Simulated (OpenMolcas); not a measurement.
# Single-point calculation of Br2 (part 1 of 3)

System: Br2.
Method: HF/ANO-RCC-VDZP, UHF, DKH2 (OpenMolcas 26.06).

The geometry comes from this level: PBE0-D4/def2-TZVP.

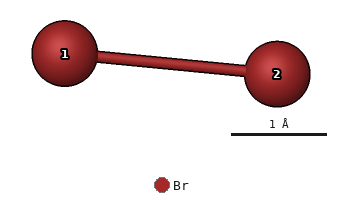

The structure as given in the input (ball-and-stick view, seen at a tilt; atoms are numbered from 1 in the order of the input). Bond lengths as drawn: Br–Br 2.28 Å.

## The input
```
* Br2 Hartree-Fock
>>> EXPORT MOLCAS_PRINT=2

&GATEWAY
 COORD=struct.xyz
 BASIS=ANO-RCC-VDZP
 GROUP=NoSym

&SEWARD

&SCF
 UHF
 SCRAMBLE=0.25
 PRORBITALS=1 2
```

## File struct.xyz
```
2

Br     0.972980    -0.325390     0.498520
Br    -0.972980     0.325390    -0.498520
```

Run as:
```bash
export MOLCAS_MEM=1860
pymolcas step1.inp > step1.log
```

## The program's output
```
--- Start Module: gateway ---

                                              &GATEWAY

                       available to each process: 1.9 GB of memory, 1 thread

++    Symmetry information:
      ---------------------

                    Character Table for C1

                             E
                    a        1  x, y, xy, Rz, z, xz, Ry, yz, Rx, I
--

++    Basis set information:
      ----------------------

      Basis set label: BR.ANO-RCC...5S4P2D.

      Electronic valence basis set:
      ------------------
      Associated Effective Charge  35.000000 au
      Associated Actual Charge     35.000000 au
      Nuclear Model: Point charge

      Shell  nPrim  nBasis  Cartesian Spherical Contaminant
         s      20       5        X
         p      17       4        X
         d      11       2                 X
--

++    Molecular structure info:
      -------------------------

                    ************************************************
                    **** Cartesian Coordinates / bohr, angstrom ****
                    ************************************************

     Center  Label                x              y              z                     x              y              z
        1      BR1              1.838666      -0.614898       0.942066              0.972980      -0.325390       0.498520
        2      BR2             -1.838666       0.614898      -0.942066             -0.972980       0.325390      -0.498520
--

            Nuclear Potential Energy            284.15375678 au

--- Stop Module: gateway /rc=_RC_ALL_IS_WELL_ ---

--- Start Module: seward ---

                                              &SEWARD

                       available to each process: 1.9 GB of memory, 1 thread

               SEWARD will generate:
                  Multipole Moment integrals up to order  2
                  Kinetic Energy integrals
                  Nuclear Attraction integrals (point charge)
                  One-Electron Hamiltonian integrals
                  Velocity integrals
                  Relativistic Douglas-Kroll-Hess integrals:
                    - Parametrization         : EXP
                    - DKH order of Hamiltonian: 2
                    - DKH order of Properties : 0
                         - multipole moment operators
                         - electric potential operators
                         - contact operators
                  Orbital angular momentum around (  0.0000  -0.0000   0.0000 )
                  Velocity quadrupole around (  0.0000  -0.0000   0.0000 )
                  Atomic mean-field integrals
                  Two-Electron Repulsion integrals

                   Integrals are discarded if absolute value <: 1.00E-14
                   Integral cutoff threshold is set to       <: 1.00E-16

            Nuclear Potential Energy            284.15375678 au

      Basis set specifications :
      Symmetry species         a
      Basis functions           54

--- Stop Module: seward /rc=_RC_ALL_IS_WELL_ ---
--- Module seward spent 7 seconds ---

--- Start Module: scf ---

                                                &SCF

                       available to each process: 1.9 GB of memory, 1 thread

++    Input section:
      --------------

      Header of the integral files:

      Cartesian coordinates in angstrom:
      -----------------------------------------------------
      No.  Label        X            Y            Z
      -----------------------------------------------------
       1   BR1        0.97298000  -0.32539000   0.49852000
       2   BR2       -0.97298000   0.32539000  -0.49852000
      -----------------------------------------------------
      Nuclear repulsion energy =  284.15375678
--

++    Orbital specifications:
      -----------------------

      Symmetry species               1
                                     a
      Frozen orbitals                0
      Occupied orbitals alpha       35
      Occupied orbitals beta        35
      Secondary orbitals alpha      19
      Secondary orbitals beta       19
      Deleted orbitals               0
      Total number of orbitals      54
      Number of basis functions     54
--

      Molecular charge                           0.000

++    Optimization specifications:
      ----------------------------

      SCF Algorithm: Conventional USCF
      D(i)-D(i-1) density differences are used
      Number of density matrices in core                 5
      Maximum number of NDDO SCF iterations            400
      Maximum number of HF SCF iterations              400
      Threshold for SCF energy change             1.00E-09
      Threshold for density matrix                1.00E-04
      Threshold for Fock matrix                   1.50E-04
      Threshold for linear dependence             1.00E-09
      Threshold at which DIIS is turned on        1.50E-01
      Maximum depth in the DIIS procedure                5
      Maximum depth in the BFGS Hessian update          30
      Threshold at which QNR/C2DIIS is turned on  7.50E-02
      Threshold for Norm(delta) (QNR/C2DIIS)      1.00E-03
      All orbitals punched on: UHFORB
--

      Input vectors read from INPORB
      Orbital file label: *Guess orbitals
      Start orbitals are scrambled in order to introduce symmetry breaking

++ Convergence information
                               UHF SCF        iterations: Energy and convergence statistics

Iter     Tot. SCF        One-elec.       Two-elec.     Energy      Max Dij or  Max Fij      DNorm      TNorm      AccCon     Time
         Energy          Energy          Energy        Change      Delta Norm                                                in Sec.

 The total and one-electron energies are shifted by a value of      5000. a.u.

   1  -208.526568297 -2809.396095986  2316.715770912   0.00E+00    6.23E-01*   4.41E-01*    1.20E+01   4.44E+02   None         0.
   2  -203.010754559 -2772.004039001  2284.839527664   5.52E+00*   2.02E-01*   4.23E-01*    9.70E+00   4.41E+02   EDIIS        0.
   3  -208.617605730 -2814.421081521  2321.649719013  -5.61E+00*   4.68E-02*   2.99E-02*    7.06E-01   4.44E+02   EDIIS        0.
   4  -208.624555244 -2812.031552445  2319.253240423  -6.95E-03*   2.77E-02*   1.24E-02*    3.03E-01   4.44E+02   c2DIIS       0.
   5  -208.625573254 -2812.848547022  2320.069216990  -1.02E-03*   2.55E-02*   2.68E-03*    9.07E-02   4.44E+02   QNRc2DIIS    0.
   6  -208.625715045 -2812.667794732  2319.888322909  -1.42E-04*   2.99E-02*   1.85E-03*    4.62E-02   4.44E+02   QNRc2DIIS    0.
   7  -208.625780031 -2812.697432896  2319.917896087  -6.50E-05*   1.29E-02*   7.26E-04*    5.54E-02   4.44E+02   QNRc2DIIS    0.
   8  -208.625792509 -2812.707184221  2319.927634934  -1.25E-05*   6.99E-03*   4.33E-04*    2.40E-02   4.44E+02   QNRc2DIIS    0.
   9  -208.625795544 -2812.714224035  2319.934671713  -3.03E-06*   1.33E-03*   1.60E-04*    1.26E-02   4.44E+02   QNRc2DIIS    0.
  10  -208.625795812 -2812.714628385  2319.935075795  -2.68E-07*   7.21E-03*   1.46E-04     2.56E-03   4.44E+02   QNRc2DIIS    0.
  11  -208.625796767 -2812.713290086  2319.933736541  -9.55E-07*   1.07E-03*   4.28E-05     1.43E-02   4.44E+02   QNRc2DIIS    0.
  12  -208.625796817 -2812.713359420  2319.933805826  -4.95E-08*   4.17E-04    2.88E-05     2.08E-03   4.44E+02   QNRc2DIIS    0.
  13  -208.625796832 -2812.713569834  2319.934016224  -1.56E-08*   1.01E-04    1.03E-05     6.93E-04   4.44E+02   QNRc2DIIS    0.
  14  -208.625796834 -2812.713509949  2319.933956337  -1.66E-09*   6.81E-05    5.49E-06     1.77E-04   4.44E+02   QNRc2DIIS    0.
  15  -208.625796834 -2812.713482579  2319.933928967  -4.46E-10    1.27E-05    2.71E-06     1.12E-04   4.44E+02   QNRc2DIIS    0.

       Convergence after  15 Iterations
--

 *****************************************************************************************************************************
 *                                             SCF/KS-DFT Program, Final results                                             *
 *                                                       Final Results                                                       *
 *****************************************************************************************************************************

::    Total SCF energy                              -5208.6257968344
      One-electron energy                           -7812.7134825788
      Two-electron energy                            2319.9339289665
      Nuclear repulsion energy                        284.1537567778
      Kinetic energy (interpolated)                  5594.9189437716
      Virial theorem                                    0.9309564355
      Total spin, S(S+1)                                0.0000000010
      Total spin, S                                     0.0000000010
      Max non-diagonal density matrix element           0.0000068449
      Max non-diagonal Fock matrix element              0.0000007938

      All orbitals with orbital energies smaller than  E(LUMO)+0.5 are printed

++    Molecular orbitals:
      -------------------

      Title: UHF orbitals (alpha)

      Molecular orbitals for symmetry species 1: a

      Basis set list:
        1 BR1    1s                 12 BR1    4py                23 BR1    4d0                34 BR2    3px                45 BR2    3d2-
        2 BR1    2s                 13 BR1    5py                24 BR1    3d1+               35 BR2    4px                46 BR2    4d2-
        3 BR1    3s                 14 BR1    2pz                25 BR1    4d1+               36 BR2    5px                47 BR2    3d1-
        4 BR1    4s                 15 BR1    3pz                26 BR1    3d2+               37 BR2    2py                48 BR2    4d1-
        5 BR1    5s                 16 BR1    4pz                27 BR1    4d2+               38 BR2    3py                49 BR2    3d0
        6 BR1    2px                17 BR1    5pz                28 BR2    1s                 39 BR2    4py                50 BR2    4d0
        7 BR1    3px                18 BR1    3d2-               29 BR2    2s                 40 BR2    5py                51 BR2    3d1+
        8 BR1    4px                19 BR1    4d2-               30 BR2    3s                 41 BR2    2pz                52 BR2    4d1+
        9 BR1    5px                20 BR1    3d1-               31 BR2    4s                 42 BR2    3pz                53 BR2    3d2+
       10 BR1    2py                21 BR1    4d1-               32 BR2    5s                 43 BR2    4pz                54 BR2    4d2+
       11 BR1    3py                22 BR1    3d0                33 BR2    2px                44 BR2    5pz

  Index Energy  Occupation Coefficients ...

    1 -498.1486    1.0000          1 BR1    1s     ( 1.000),

    2 -498.1486    1.0000         28 BR2    1s     ( 1.000),

    3  -67.0987    1.0000          2 BR1    2s     ( 0.867),    29 BR2    2s     ( 0.464),

    4  -67.0987    1.0000          2 BR1    2s     (-0.464),    29 BR2    2s     ( 0.867),

    5  -59.0079    1.0000          6 BR1    2px    ( 0.852),    14 BR1    2pz    ( 0.437),

    6  -59.0079    1.0000         33 BR2    2px    ( 0.852),    41 BR2    2pz    ( 0.437),

    7  -59.0056    1.0000          6 BR1    2px    (-0.512),    10 BR1    2py    (-0.586),    14 BR1    2pz    ( 0.618),

    8  -59.0056    1.0000         10 BR1    2py    (-0.751),    14 BR1    2pz    (-0.646),

    9  -59.0056    1.0000         37 BR2    2py    ( 0.652),    41 BR2    2pz    ( 0.733),

   10  -59.0056    1.0000         33 BR2    2px    (-0.494),    37 BR2    2py    (-0.694),    41 BR2    2pz    ( 0.512),

   11  -10.2053    1.0000          3 BR1    3s     ( 0.645),    30 BR2    3s     ( 0.630),

   12  -10.2053    1.0000          3 BR1    3s     (-0.630),    30 BR2    3s     ( 0.644),

   13   -7.5678    1.0000          7 BR1    3px    (-0.606),    15 BR1    3pz    (-0.311),    34 BR2    3px    ( 0.600),    42 BR2    3pz    ( 0.307),

   14   -7.5676    1.0000          7 BR1    3px    ( 0.600),    15 BR1    3pz    ( 0.307),    34 BR2    3px    ( 0.606),    42 BR2    3pz    ( 0.311),

   15   -7.5547    1.0000          7 BR1    3px    ( 0.363),    11 BR1    3py    ( 0.504),    15 BR1    3pz    (-0.379),    34 BR2    3px    ( 0.342),
                                  38 BR2    3py    ( 0.475),    42 BR2    3pz    (-0.358),

   16   -7.5547    1.0000         11 BR1    3py    (-0.481),    15 BR1    3pz    (-0.533),    38 BR2    3py    (-0.455),    42 BR2    3pz    (-0.503),

   17   -7.5547    1.0000         11 BR1    3py    (-0.606),    38 BR2    3py    ( 0.642),    42 BR2    3pz    ( 0.338),

   18   -7.5547    1.0000          7 BR1    3px    (-0.356),    15 BR1    3pz    ( 0.528),    34 BR2    3px    ( 0.377),    42 BR2    3pz    (-0.560),

   19   -3.1774    1.0000         18 BR1    3d2-   (-0.298),    24 BR1    3d1+   ( 0.456),    26 BR1    3d2+   ( 0.396),    45 BR2    3d2-   (-0.298),
                                  51 BR2    3d1+   ( 0.456),    53 BR2    3d2+   ( 0.395),

   20   -3.1749    1.0000         18 BR1    3d2-   ( 0.298),    24 BR1    3d1+   (-0.457),    26 BR1    3d2+   (-0.396),    45 BR2    3d2-   (-0.298),
                                  51 BR2    3d1+   ( 0.457),    53 BR2    3d2+   ( 0.396),

   21   -3.1708    1.0000         20 BR1    3d1-   (-0.280),    22 BR1    3d0    ( 0.398),    24 BR1    3d1+   ( 0.287),    26 BR1    3d2+   (-0.399),
                                  47 BR2    3d1-   ( 0.279),    49 BR2    3d0    (-0.398),    51 BR2    3d1+   (-0.287),    53 BR2    3d2+   ( 0.399),

   22   -3.1708    1.0000         18 BR1    3d2-   ( 0.514),    22 BR1    3d0    ( 0.271),    24 BR1    3d1+   ( 0.315),    45 BR2    3d2-   (-0.514),
                                  49 BR2    3d0    (-0.271),    51 BR2    3d1+   (-0.314),

   23   -3.1700    1.0000         20 BR1    3d1-   ( 0.279),    22 BR1    3d0    (-0.398),    24 BR1    3d1+   (-0.287),    26 BR1    3d2+   ( 0.399),
                                  47 BR2    3d1-   ( 0.280),    49 BR2    3d0    (-0.398),    51 BR2    3d1+   (-0.288),    53 BR2    3d2+   ( 0.399),

   24   -3.1700    1.0000         18 BR1    3d2-   ( 0.514),    22 BR1    3d0    ( 0.271),    24 BR1    3d1+   ( 0.314),    45 BR2    3d2-   ( 0.514),
                                  49 BR2    3d0    ( 0.271),    51 BR2    3d1+   ( 0.314),

   25   -3.1553    1.0000         18 BR1    3d2-   (-0.319),    20 BR1    3d1-   ( 0.604),    45 BR2    3d2-   (-0.313),    47 BR2    3d1-   ( 0.594),
```

Cost: the OpenMolcas run behind this (2 atoms in its input) needed 10 s of wall time on one thread of Arm Neoverse N1. The host was shared with other jobs.
